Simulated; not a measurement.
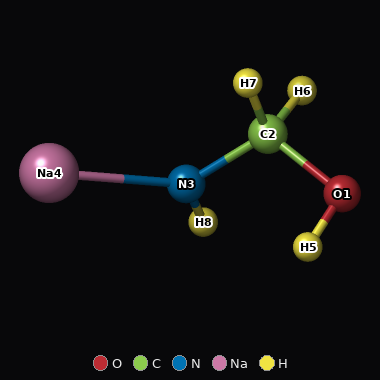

The system is CH₄NNaO, SMILES OC[NH][Na]; the picture shows the reference structure. Coordinates scanned: (1) dihedral O1–C2–N3–Na4; (2) dihedral H5–O1–C2–N3. Nothing is relaxed (all other coordinates rigid). Grid: 18 × 18 points. Energies: kJ/mol, counted from the lowest grid point. Method: RKS PBE0-D4/def2-SVP.

Its coordinates:

```xyz
8

O     0.5057    0.9699   -1.1535
C     0.1720    0.5641    0.1721
N    -0.5515   -0.6476    0.2305
Na    0.0117   -2.4281    1.1833
H     0.5764    0.1235   -1.6145
H    -0.3544    1.4492    0.5989
H     1.1096    0.4549    0.7715
H    -1.4695   -0.4859   -0.1883
```

Range: dihedral O1–C2–N3–Na4 from −180 to 160°; dihedral H5–O1–C2–N3 from −180 to 160°.

### Predict the map.

The lowest grid point is at dihedral O1–C2–N3–Na4 = 120°, dihedral H5–O1–C2–N3 = −20°. Higher local minima lie near dihedral O1–C2–N3–Na4 = −60°, dihedral H5–O1–C2–N3 = −40° (1.9 kJ/mol above the lowest at that grid point); dihedral O1–C2–N3–Na4 = 120°, dihedral H5–O1–C2–N3 = 160° (19.9 kJ/mol above the lowest at that grid point). The highest grid point, dihedral O1–C2–N3–Na4 = −160°, dihedral H5–O1–C2–N3 = 140°, lies 51.3 kJ/mol above the lowest. On the interpolated surface the easiest way out of the lowest well to the well at about dihedral O1–C2–N3–Na4 = 115°, dihedral H5–O1–C2–N3 = 160° passes a barrier of about 22 kJ/mol. Round the minimum the valley is somewhat tilted: raising dihedral O1–C2–N3–Na4 shifts the best value of dihedral H5–O1–C2–N3 downwards (coupling k₁₂/√(k₁₁k₂₂) about 0.4).

```csv
"dihedral H5–O1–C2–N3 ↓, dihedral O1–C2–N3–Na4 →",−160,−120,−80,−40,0,40,80,120,160
140,51.3,35.2,25.1,20.0,20.8,34.4,30.3,20.6,37.9
100,46.0,30.4,27.8,26.1,18.3,26.6,26.3,20.7,37.7
60,37.1,16.2,22.0,32.8,19.4,13.7,13.4,16.0,37.6
20,44.1,12.2,12.3,33.9,36.3,20.8,8.8,9.6,40.5
−20,48.3,18.7,3.3,11.3,32.1,38.3,15.5,0.0,26.3
−60,40.1,21.5,6.6,4.0,13.9,34.7,24.1,5.2,20.9
−100,44.7,27.0,20.3,19.7,17.8,31.2,31.3,21.9,35.8
−140,48.2,28.1,24.5,28.3,23.2,27.9,29.7,27.7,43.9
−180,49.3,29.2,20.8,21.6,22.5,29.3,26.1,21.4,40.0
```

The table holds every second grid line.

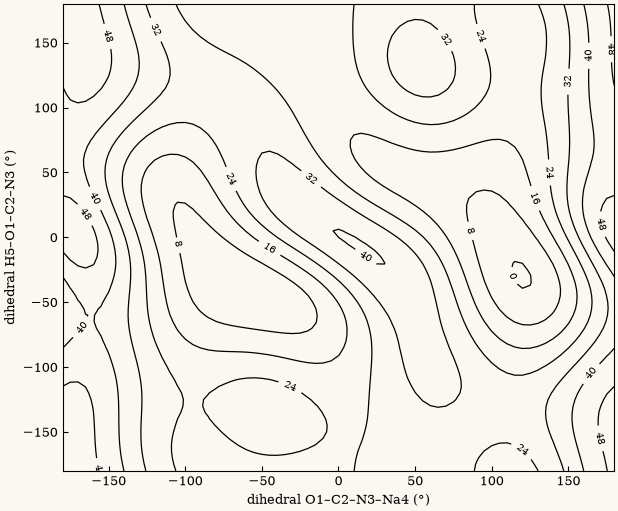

Drawn: contour lines labelled in kJ/mol. Between grid points the surface is interpolated.

Each point was launched as `dft run input.yaml --threads 1 --pin off --max-ram 2560MiB --backend cpu --events-out ev --progress --plain --runs-dir out`. The whole map (324 points run) took 7.3 min on 1 thread of AMD EPYC 9R45 96-Core Processor (Zen 5), on a shared host.
